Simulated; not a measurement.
# Fe3W: a trial structure relaxed, part 2 of 3

Aim: relax Fe3W from this start, A15 type (Pm-3n, No. 223), and see where it ends.

DFT PBE, scalar-relativistic, plane waves, PAW. Earlier steps stand in the parts before.

## 3. Coarse relaxation

Input file input.yaml:

```yaml
crystal:
  lattice:
    - [4.6069202479, 0.0, 0.0]
    - [0.0, 4.6069202479, 0.0]
    - [0.0, 0.0, 4.6069202479]
  atoms:
    - { symbol: Fe, position: [0.0, 0.5, 0.25], spin: 2.17 }
    - { symbol: Fe, position: [0.0, 0.5, 0.75], spin: 2.17 }
    - { symbol: Fe, position: [0.25, 0.0, 0.5], spin: 2.17 }
    - { symbol: Fe, position: [0.75, 0.0, 0.5], spin: 2.17 }
    - { symbol: Fe, position: [0.5, 0.75, 0.0], spin: 2.17 }
    - { symbol: Fe, position: [0.5, 0.25, 0.0], spin: 2.17 }
    - { symbol: W, position: [0.0, 0.0, 0.0], spin: -0.4 }
    - { symbol: W, position: [0.5, 0.5, 0.5], spin: -0.4 }
basis:
  ecutwfc: 420
kpoints:
  mp_grid: { grid: [4, 4, 4] }
hamiltonian:
  xc: pbe
scf:
  occupations: { method: gaussian, width: 0.1 }
  lower_state_search: "off"
output:
  forces: true
  stress: true
  eigenvalues: true
  populations: true
magnetization:
  spin_polarized: true
relax:
  adjacent_minimum: "off"
  f_tol: 0.04
  max_steps: 70
  cell: { stress_tol: 0.4 }
```

Started as:

```
$ dft run input.yaml --threads 1 --pin off --max-ram 2560MiB --backend cpu --events-out ev --progress --plain --runs-dir out
```

Standard output:

```text
Warning: RAYON_NUM_THREADS=1 ignored (pool sized by the plan → 1); use --threads N
Engine: dft, aarch64-unknown-linux-gnu
Pseudopotentials: kind: paw
Pseudopotential: Fe, paw, valence charge 16, recommended cutoff 420 eV (normal), Fe.paw
Pseudopotential: W, paw, valence charge 14, recommended cutoff 420 eV (normal), W.paw
Functional definition: PBE
  parameter kappa = 0.804
  parameter beta = 0.06672455060314922
  exchange = pbe_x(kappa = kappa, mu = beta*pi^2/3)
  correlation = pbe_c(beta = beta)
Crystal: 8 atoms, lattice volume = 97.776 Å³
Basis set: ecut = 420 eV, 1935 PW (Γ), exchange–correlation on 64×64×64 points (8 copies of the dense FFT grid, shifted against one another)
Bands: 83, of which v1, the nominal top of the filled ones, is band 62 counted from 1 (61 counted from 0)
Symmetry: 48 space group operations
Space group: Pm-3n (ITA 223), of the structure as read, at distance tolerance 4.6e-5 Å
Magnetic group: BNS 223.104 (UNI 1606), of the structure as read, at distance tolerance 4.6e-5 Å
k-points: 10 of 64
Non-local potential: Fe, projectors of the file, l = 0: 3, l = 1: 2, l = 2: 3, l = 3: 1
Non-local potential: W, projectors of the file, l = 0: 3, l = 1: 2, l = 2: 2, l = 3: 1
PAW form: soft (Blöchl's): semilocal exchange-correlation on the pseudo side does not see the compensation charge
PAW one-centre angular grid: Fe, 590 points (default); XC on 64 Gauss nodes
PAW one-centre angular grid: W, 590 points (default); XC on 64 Gauss nodes
Initial density: superposition of atomic densities (chi_scale 0.1, normalization cell, long waves kept (reshape's long-wave potential 0.00 eV rms))
Starting moments: Σ|m| = 13.82 μB on 8 of 8 sites
Initial wavefunctions: pseudopotential atomic-orbital guess
Functional: x = pbe(κ = 0.804, μ = 0.2195149727645171), c = pbe(β = 0.06672455060314922)
SCF iter   1: F=—  HF=-47657.498572 eV  |F-HF|=—  |Δ(HF+E_count)|=         —  Δρ=9.65e-2 (↑6.65e-2 ↓9.65e-2)  dr2=4.15e1  dr2_m=4.93e-1  M=10.113 μB ∫|m|=11.241 μB  β_m=0.30  ethr=3.10e-3  ⟨swp⟩=5.3  Hψ=4943  notcnv=0  defer=15
preconditioner: auto → Kerker (q_TF=auto, 2.839 Å⁻¹)  [metal: Δε(μ)=0.055 eV  Ē_g=6.712 eV  σ=0.100 eV  W_gap=0.30  n_scr=32 (ndim 8)  ℏωp=29.1 eV  f_vac=0.000  D(μ)=8.21/eV (n_scr^D=92)]
spin=Collinear: Kerker preconditioning applied to the charge; magnetization (m = ρ↑ − ρ↓) channel mixes plain (no charge-response kernel on spin).
SCF iter   2: F=—  HF=-47652.993577 eV  |F-HF|=—  |Δ(HF+E_count)|=    4.50e0  Δρ=4.33e-2 (↑3.85e-2 ↓4.33e-2)  dr2=4.76e0  dr2_m=1.63e-1  M=10.821 μB ∫|m|=12.254 μB  β_m=1.00  ethr=3.10e-3  ⟨swp⟩=3.0  Hψ=2918  notcnv=0  defer=178
SCF iter   3: F=—  HF=-47652.419214 eV  |F-HF|=—  |Δ(HF+E_count)|=   5.74e-1  Δρ=2.38e-2 (↑2.01e-2 ↓2.38e-2)  dr2=2.19e0  dr2_m=2.77e-2  M=10.744 μB ∫|m|=12.618 μB  β_m=1.00  ethr=3.10e-3  ⟨swp⟩=2.9  Hψ=2677  notcnv=0  defer=178
SCF iter   4: F=—  HF=-47652.010391 eV  |F-HF|=—  |Δ(HF+E_count)|=   4.09e-1  Δρ=1.11e-2 (↑4.72e-3 ↓1.11e-2)  dr2=1.96e-1  dr2_m=2.92e-2  M=10.882 μB ∫|m|=13.007 μB  β_m=1.00  ethr=1.77e-3  ⟨swp⟩=3.0  Hψ=2560  notcnv=0  defer=178
SCF iter   5: F=—  HF=-47652.018007 eV  |F-HF|=—  |Δ(HF+E_count)|=   7.62e-3  Δρ=4.17e-3 (↑3.13e-3 ↓4.17e-3)  dr2=3.18e-2  dr2_m=9.08e-4  M=10.877 μB ∫|m|=13.096 μB  β_m=1.00  ethr=1.58e-4  ⟨swp⟩=2.0  Hψ=2179  notcnv=0  defer=179
SCF iter   6: F=—  HF=-47652.056973 eV  |F-HF|=—  |Δ(HF+E_count)|=   3.90e-2  Δρ=2.41e-3 (↑2.41e-3 ↓1.34e-3)  dr2=8.15e-3  dr2_m=4.36e-4  M=10.876 μB ∫|m|=13.145 μB  β_m=0.30  ethr=2.56e-5  ⟨swp⟩=2.0  Hψ=2729  notcnv=0  defer=179
Mixer restart at iter 6: flushing history
spin-set hold released at iteration 6 (site moments contracting): the magnetisation degrees of freedom join the quasi-Newton model from the next iteration; the mixer history was flushed
SCF iter   7: F=—  HF=-47652.087108 eV  |F-HF|=—  |Δ(HF+E_count)|=   3.01e-2  Δρ=1.78e-3 (↑1.78e-3 ↓6.70e-4)  dr2=2.23e-3  dr2_m=6.71e-4  M=10.884 μB ∫|m|=13.174 μB  β_m=0.65  ethr=6.57e-6  ⟨swp⟩=1.6  Hψ=1620  notcnv=0  defer=179
SCF iter   8: F=—  HF=-47652.120207 eV  |F-HF|=—  |Δ(HF+E_count)|=   3.31e-2  Δρ=2.65e-3 (↑2.65e-3 ↓1.16e-3)  dr2=1.23e-2  dr2_m=6.15e-4  M=10.902 μB ∫|m|=13.258 μB  β_m=0.55  ethr=1.79e-6  ⟨swp⟩=2.0  Hψ=2723  notcnv=0  defer=179
SCF iter   9: F=—  HF=-47652.118823 eV  |F-HF|=—  |Δ(HF+E_count)|=   1.38e-3  Δρ=1.05e-3 (↑3.73e-4 ↓1.05e-3)  dr2=5.58e-4  dr2_m=4.25e-4  M=10.910 μB ∫|m|=13.277 μB  β_m=0.77  ethr=1.79e-6  ⟨swp⟩=2.0  Hψ=2574  notcnv=0  defer=179
SCF iter  10: F=—  HF=-47652.119053 eV  |F-HF|=—  |Δ(HF+E_count)|=   2.31e-4  Δρ=4.36e-4 (↑6.44e-5 ↓4.36e-4)  dr2=2.24e-4  dr2_m=3.30e-5  M=10.915 μB ∫|m|=13.301 μB  β_m=0.89  ethr=4.50e-7  ⟨swp⟩=2.0  Hψ=2038  notcnv=0  defer=179
SCF iter  11: F=—  HF=-47652.119065 eV  |F-HF|=—  |Δ(HF+E_count)|=   1.13e-5  Δρ=8.51e-5 (↑8.51e-5 ↓2.79e-5)  dr2=3.43e-6  dr2_m=2.54e-6  M=10.918 μB ∫|m|=13.311 μB  β_m=0.94  ethr=1.81e-7  ⟨swp⟩=1.7  Hψ=1830  notcnv=0  defer=179
SCF iter  12: F=—  HF=-47652.119083 eV  |F-HF|=—  |Δ(HF+E_count)|=   1.85e-5  Δρ=5.60e-5 (↑5.60e-5 ↓3.00e-5)  dr2=6.05e-6  dr2_m=2.48e-7  M=10.919 μB ∫|m|=13.314 μB  β_m=0.97  ethr=2.76e-9  ⟨swp⟩=2.0  Hψ=2083  notcnv=0  defer=179
SCF iter  13: F=—  HF=-47652.119083 eV  |F-HF|=—  |Δ(HF+E_count)|=   5.05e-7  Δρ=1.13e-5 (↑7.03e-6 ↓1.13e-5)  dr2=2.68e-7  dr2_m=9.26e-9  M=10.920 μB ∫|m|=13.316 μB  β_m=0.99  ethr=2.76e-9  ⟨swp⟩=2.0  Hψ=2015  notcnv=0  defer=180
iter 14 did not close the SCF: its close was put off until two iterations running show no level that it waits for move by more than its bar (scf_convergence_deferred on its scf_iter line)
SCF iter  14: F=-47652.119083 eV  HF=-47652.119083 eV  |F-HF|=8.35e-9  |Δ(HF+E_count)|=   8.60e-9  Δρ=1.91e-6 (↑1.90e-6 ↓1.91e-6)  dr2=8.91e-9  dr2_m=2.52e-10  M=10.920 μB ∫|m|=13.316 μB  β_m=0.92  ethr=8.06e-11  ⟨swp⟩=10.1  Hψ=6168  notcnv=0
iter 15 did not close the SCF: its close was put off until two iterations running show no level that it waits for move by more than its bar (scf_convergence_deferred on its scf_iter line)
SCF iter  15: F=-47652.119083 eV  HF=-47652.119083 eV  |F-HF|=1.16e-10  |Δ(HF+E_count)|=   1.03e-9  Δρ=2.78e-7 (↑2.53e-7 ↓2.78e-7)  dr2=1.64e-10  dr2_m=1.74e-11  M=10.920 μB ∫|m|=13.316 μB  β_m=0.96  ethr=7.19e-12  ⟨swp⟩=1.6  Hψ=3994  notcnv=0
SCF iter  16: F=-47652.119083 eV  HF=-47652.119083 eV  |F-HF|=2.91e-11  |Δ(HF+E_count)|=  1.46e-11  Δρ=5.51e-8 (↑3.77e-8 ↓5.51e-8)  dr2=3.48e-12  dr2_m=8.33e-13  M=10.920 μB ∫|m|=13.316 μB  ethr=1.00e-12  ⟨swp⟩=1.0  Hψ=3220  notcnv=0
SCF 1 converged in 16 iterations: F = -47652.119083 eV  dr2 = 3.48e-12
relax step   1: F+E_penalty+E_count = -47652.11908264 eV  Δ(F+E_penalty+E_count) = +0.000e0 eV  max|allowed force component| = 7.633e-17 eV/Å  Δτ_max = 0.0000 Å  P = +8.189 GPa  Ω = 97.776 Å³  (16 SCF iters, dr2 threshold 1.00e-7 eV, accepted)
[... 15 lines left out ...]
relax step   2: F+E_penalty+E_count = -47652.20411727 eV  Δ(F+E_penalty+E_count) = -8.503e-2 eV  max|allowed force component| = 9.411e-17 eV/Å  Δτ_max = 0.0000 Å  P = +0.549 GPa  Ω = 101.064 Å³  energy of the carried Pulay correction = -1.905e-3 eV  (7 SCF iters, dr2 threshold 8.00e-7 eV, accepted)
[... 10 lines left out ...]
relax step   3: F+E_penalty+E_count = -47652.20442691 eV  Δ(F+E_penalty+E_count) = -3.096e-4 eV  max|allowed force component| = 5.407e-17 eV/Å  Δτ_max = 0.0000 Å  P = +0.038 GPa  Ω = 101.309 Å³  energy of the carried Pulay correction = -2.045e-3 eV  (5 SCF iters, dr2 threshold 7.55e-7 eV, accepted)
[... 10 lines left out ...]
relax step   4: F+E_penalty+E_count = -47652.20646483 eV  Δ(F+E_penalty+E_count) = -2.038e-3 eV  max|allowed force component| = 7.748e-17 eV/Å  Δτ_max = 0.0000 Å  P = +0.053 GPa  Ω = 101.309 Å³  stress off target by 5.32e-2 GPa  SCF on the basis re-selected at this cell (its energy is not comparable with the rows above)  (5 SCF iters)
basis re-selected at this cell: Δ(F+E_penalty+E_count) = -2.038e-3 eV, ΔP = +0.015 GPa vs the last step (what re-selecting the basis moved, of the pressure what is left beyond the Pulay correction that the steps carried, after the strain that the cell walked since its last selection, with what the two solves' SCF thresholds leave and, on support functions, any second-order correction that the steps lacked; it is no measure of the basis error at this ecutwfc). This SCF's stress stands 5.32e-2 GPa from its target on what of the cell is left free (relax.cell.stress_tol is 4.00e-1 GPa) and its largest allowed force component is 7.75e-17 eV/Å (relax.f_tol is 4.00e-2 eV/Å): within both
SCF converged after 5 iterations
Magnetization: 11.3230 μB (67.6615 up, 56.3385 down)
Absolute magnetization: 14.0691 μB (∫|ρ↑−ρ↓|, with the PAW one-centre terms)
Spin contamination: 0.5734 ħ² per cell (⟨S²⟩ above its minimum at these occupations)
Per-site moments (μB) at R_I (Å): [(2.0690483561341635, 0.9614879739845621), (2.0690483561341635, 0.9614879739845621), (2.0690483561341644, 0.9614879739845621), (2.0690483561341644, 0.9614879739845621), (2.0690483561341635, 0.9614879739845621), (2.069048356134164, 0.9614879739845621), (-0.4214537846538435, 1.0749762346890153), (-0.42145378465384287, 1.0749762346890153)]
Free energy (F): -47652.206465 eV
Harris-Foulkes:  -47652.206465 eV  (|F-HF|=1.72e-9)
Internal energy: -47652.173413 eV  (E = F + TS)
E sigma→0 (E₀):  -47652.189939 eV
Entropy (-TS):   -0.033052 eV (-4.131 meV/atom)
Fermi energy:    19.513313 eV
--- Per-component energies (eV) ---
  E_band       = -1437.712350
  E_kinetic    = 3006.040991
  E_local      = -14211.767735  (includes V_loc(G=0)·N_el)
  E_nonlocal   = 1305.759978
  E_hartree    = 5945.503369
  E_xc         = -1242.094624
  E_vxc        = -1389.637981  (∫ρ·V_xc dr)
  E_paw        = -25319.952479  (= ΣΔE_a)
  E_vpaw       = -2039.115882  (= ΣTr[D̂ρ^β])
  E_aug_tail   = 0.004514  (compensation charges beyond the density's cutoff)
  E_ewald      = -17135.667428
  E_smearing   = -0.033052  (= −TS)
  E_closure    = 0.000000  (closes the sum)
  Σ components = -47652.206465   (vs F -47652.206465, Δ=0.00e0)
--- Forces (eV/Å), atoms counted from 1 ---
  atom   1  Fe     0.00000000     0.00000000    -0.00000000
  atom   2  Fe     0.00000000    -0.00000000     0.00000000
  atom   3  Fe    -0.00000000    -0.00000000     0.00000000
  atom   4  Fe     0.00000000     0.00000000    -0.00000000
  atom   5  Fe    -0.00000000     0.00000000     0.00000000
  atom   6  Fe     0.00000000    -0.00000000    -0.00000000
  atom   7  W      0.00000000     0.00000000     0.00000000
  atom   8  W     -0.00000000     0.00000000    -0.00000000
  max |Σ_I F_I| component: 2.78e-17 eV/Å
--- Stress (GPa, compression-positive) ---
        0.053210       0.000000      -0.000000
        0.000000       0.053210      -0.000000
       -0.000000      -0.000000       0.053210
  P = ⅓ Tr σ = 0.0532 GPa (0.532 kbar)
--- Band table (eV; the first three rows and the last of 20) ---
  k-point 0 ↑: bands = ["-68.6361", "-68.6218", "-68.6218", "-68.5628", "-68.5628", "-68.5628", "-54.2034", "-54.2033", "-34.8589", "-34.8589", "-34.8271", "-34.7221", "-34.7221", "-34.7221", "-34.6476", "-34.6476", "-34.6476", "-34.6430", "-34.6430", "-34.6430", "-34.6216", "-34.6216", "-34.6216", "-34.3850", "-34.3850", "-34.3850", "-18.4306", "-18.4306", "-18.4306", "-18.4198", "-18.4198", "-18.4198", "10.7438", "14.3922", "14.3922", "15.2353", "15.5318", "15.5318", "15.5318", "15.6654", "15.6654", "15.6654", "15.9100", "16.1969", "16.3884", "16.3884", "16.3884", "16.7187", "16.7187", "17.1140", "17.1140", "17.2584", "17.2584", "17.2584", "18.1326", "18.1326", "18.1326", "18.2092", "18.2092", "18.2092", "18.2455", "18.2455", "18.3019", "18.3019", "18.3019", "20.3518", "20.3518", "20.3518", "20.4212", "20.4212", "20.4212", "20.4761", "20.4761", "20.9443", "20.9443", "20.9443", "22.7952", "26.5108", "26.5108", "28.3538", "28.3538", "28.3538", "28.7520"]
[... 3 lines left out ...]
--- Relaxed structure (3 steps of the walk, 3 accepted, 1 SCFs on fresh bases) ---
  F+E_penalty+E_count = -47652.20646483 eV   max|allowed force component| = 7.748e-17 eV/Å   (the final SCF, on the basis selected at the relaxed cell)
  cell:  # Å, volume = 101.3094 Å³
    - [4.661759873864544, 4.8549484014761565e-34, 4.814824860968089e-34]
    - [4.8549484014761565e-34, 4.661759873864544, 0.0]
    - [4.814824860968089e-34, 0.0, 4.661759873864544]
  atoms:
    - { symbol: Fe, position: [-4.175071673928469e-35, 0.5, 0.25] }
    - { symbol: Fe, position: [-3.391225101509044e-35, 0.5, 0.7499999999999999] }
    - { symbol: Fe, position: [0.25, 6.65180910761485e-35, 0.5] }
    - { symbol: Fe, position: [0.7499999999999999, 6.216338789604058e-35, 0.5] }
    - { symbol: Fe, position: [0.5, 0.7499999999999999, -4.300269390356572e-36] }
    - { symbol: Fe, position: [0.5, 0.25, -1.1703264796540033e-35] }
    - { symbol: W, position: [9.634780785988777e-36, -4.028100441599829e-36, 9.253744257729332e-37] }
    - { symbol: W, position: [0.5, 0.5, 0.5] }
--- Löwdin populations: 8 sites ---
  site symbol       q [e]    m [muB]
     0     Fe     15.7719     2.1379
     1     Fe     15.7719     2.1379
     2     Fe     15.7719     2.1379
     3     Fe     15.7719     2.1379
     4     Fe     15.7719     2.1379
     5     Fe     15.7719     2.1379
     6      W     13.9581    -0.6243
     7      W     13.9581    -0.6243
  spilling = 0.011711 (of n_electrons = 124.000000)
```

Run time: 62 s. Hardware: 1 thread of Arm Neoverse V1, shared host; peak memory 0.47 GiB.

The steps of the relaxation:

```
step  energy from step 1 (eV/cell)  largest force component (eV/Å)  pressure (GPa)  volume (Å³)
   1                        0.0000                          0.0000            8.19        97.78
   2                       -0.0850                          0.0000            0.55       101.06
   3                       -0.0853                          0.0000            0.04       101.31
   4                       -0.0874                          0.0000            0.05       101.31
```

Step 1 is the start. Step 4 repeats the geometry before it on a plane-wave basis chosen anew for that cell, so its energy need not be comparable with the rows above.

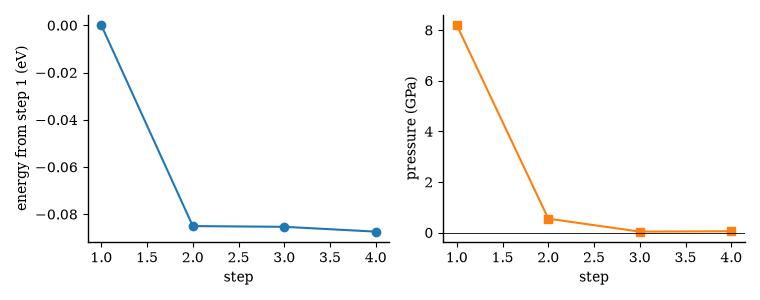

Energy and pressure along the relaxation.

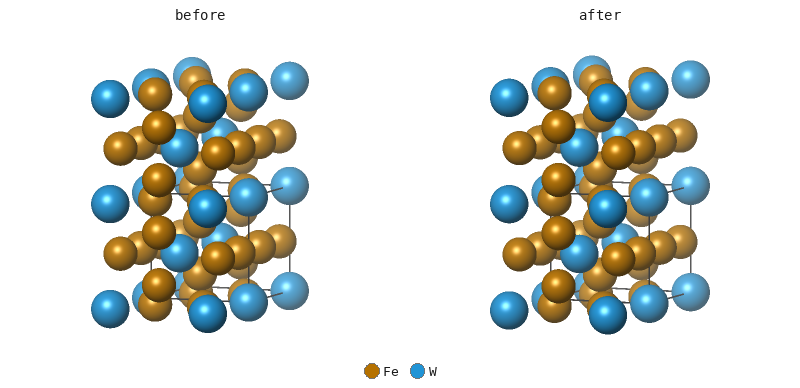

Before and after, at one scale. The change is too small to see at this scale.

|  | before | after | change |
| --- | --- | --- | --- |
| a (Å) | 4.607 | 4.662 | +1.2 % |
| b (Å) | 4.607 | 4.662 | +1.2 % |
| c (Å) | 4.607 | 4.662 | +1.2 % |
| volume (Å³/atom) | 12.22 | 12.66 | +3.6 % |
| shortest distance (Å) | 2.303 | 2.331 | +1.2 % |
| space group (0.01 Å) | Pm-3n | Pm-3n | same |

Forces and stress were held to the start's 48 operations: a distortion of lower symmetry was not tested.

Per atom:

```
atom  moment in the atom's sphere (μB)  Löwdin electrons
 Fe1                              2.07             15.77
 Fe2                              2.07             15.77
 Fe3                              2.07             15.77
 Fe4                              2.07             15.77
 Fe5                              2.07             15.77
 Fe6                              2.07             15.77
  W7                             -0.42             13.96
  W8                             -0.42             13.96
```

The Löwdin counts miss 1.45 of the 124 electrons, which the atomic orbitals do not span, so they are no charges.

(Continued in part 3 of 3.)
